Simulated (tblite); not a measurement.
## Energy and gradient calculation, with input and output: BSi2NH9 (charge −1)

System: BSi2NH9, charge −1, SMILES [BH3-]N([SiH3])[SiH3].
Method: GFN1-xTB, R-SCC (tblite 0.8.0).

The geometry comes from this level: GFN2-xTB.

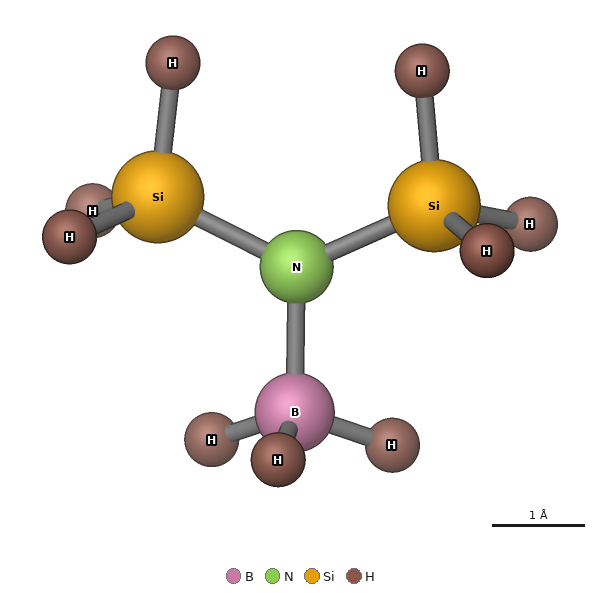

Fig. 1: The structure (ball-and-stick view, seen at a tilt).

Input (xtb_job.py)
```python
# GFN1-xTB energy and gradient with ASE
import json
import numpy as np
from ase import Atoms
from tblite.ase import TBLite
from ase.units import Debye

atoms = Atoms(
    symbols=["B", "N", "Si", "Si", "H", "H", "H", "H", "H", "H", "H", "H", "H"],
    positions=[
        [-0.313610, 1.297880, -0.880300],
        [-0.081850, 0.006900, 0.031470],
        [0.645030, 0.293120, 1.538730],
        [-0.374640, -1.486620, -0.720390],
        [-1.234710, 1.082140, -1.642890],
        [-0.573740, 2.244310, -0.164030],
        [0.706070, 1.517610, -1.508490],
        [0.825060, -0.988660, 2.264100],
        [-0.168270, 1.153020, 2.428120],
        [1.993150, 0.912630, 1.494950],
        [-1.779580, -1.660140, -1.153340],
        [-0.098060, -2.593560, 0.228220],
        [0.455130, -1.778620, -1.916170],
    ],
)
start = atoms.get_positions()

atoms.calc = TBLite(method="GFN1-xTB", charge=-1, electronic_temperature=8000)
print(f"E: {atoms.get_potential_energy():.6f} eV")
print(f"Dipole: {np.linalg.norm(atoms.get_dipole_moment()) / Debye:.4f} D")
print("Charges:", np.round(atoms.get_charges(), 4))
print("Forces (eV/angstrom):")
for a, F in zip(atoms, atoms.get_forces()):
    print(f"{a.symbol:<2} {F[0]:11.6f} {F[1]:11.6f} {F[2]:11.6f}")
json.dump(dict(energy=atoms.get_potential_energy(), forces=atoms.get_forces().tolist(), dipole=atoms.get_dipole_moment().tolist(), charges=atoms.get_charges().tolist(),
               symbols=atoms.get_chemical_symbols(), start=start.tolist(), final=atoms.positions.tolist()), open("results.json", "w"))
```

Run on 1 thread of Intel Xeon @ 2.50GHz (Skylake/Cascade Lake), 189 GiB of memory available, shared host.

Launched with:
```bash
python xtb_job.py
```

The program's output
```
------------------------------------------------------------
  cycle        total energy    energy error   density error
------------------------------------------------------------
      1     -13.38598375199  -1.3498865E+01   4.8887055E-01
      2     -13.43864114646  -5.2657394E-02   2.7597394E-01
      3     -13.43855853337   8.2613096E-05   7.9073609E-02
      4     -13.44042359995  -1.8650666E-03   1.0004780E-02
      5     -13.44054470055  -1.2110060E-04   2.5321275E-03
      6     -13.44056111045  -1.6409900E-05   9.3291308E-04
      7     -13.44056314516  -2.0347182E-06   1.2656686E-04
      8     -13.44056316733  -2.2170362E-08   4.4240257E-05
      9     -13.44056317142  -4.0864201E-09   5.9851581E-06
------------------------------------------------------------

 total:                                   0.020 sec
E: -365.736353 eV
Dipole: 2.3130 D
Charges: [ 0.1052 -0.3356  0.1774  0.1773 -0.1544 -0.1545 -0.1593 -0.1135 -0.1068
 -0.1077 -0.1068 -0.1135 -0.108 ]
Forces (eV/angstrom):
B    -0.018261    0.880625   -0.682002
N     0.200771   -0.719136    0.475485
Si    0.564129    0.238077    1.351788
Si   -0.319748   -1.313927   -0.625721
H    -0.158844   -0.004017   -0.167465
H    -0.040880    0.207052    0.097913
H     0.011483    0.108673   -0.091374
H    -0.035040    0.406079   -0.147987
H     0.208775   -0.220006   -0.303308
H    -0.441661   -0.148276   -0.065392
H     0.393632    0.108006    0.123781
H    -0.114192    0.273963   -0.318937
H    -0.250165    0.182888    0.353217
```

Summary

```json
{"quantity": "outcome", "value": "converged"}
{"quantity": "total energy", "value": "−13.440563 hartree"}
{"quantity": "largest force", "value": "1.490 eV/Å"}
{"quantity": "peak memory", "value": "0.067 GiB"}
```

Notes

Settings chosen away from the usual ones: electronic_temperature. These settings are looser than, or depart from, a standard set-up, so the numbers are not reference values for this system.

Timing: the tblite run behind this (13 atoms in its input) took 0.46 s (wall time) on one thread of Intel Xeon at 2.5 GHz (Skylake/Cascade Lake). The machine was shared with other jobs, which can slow a run.
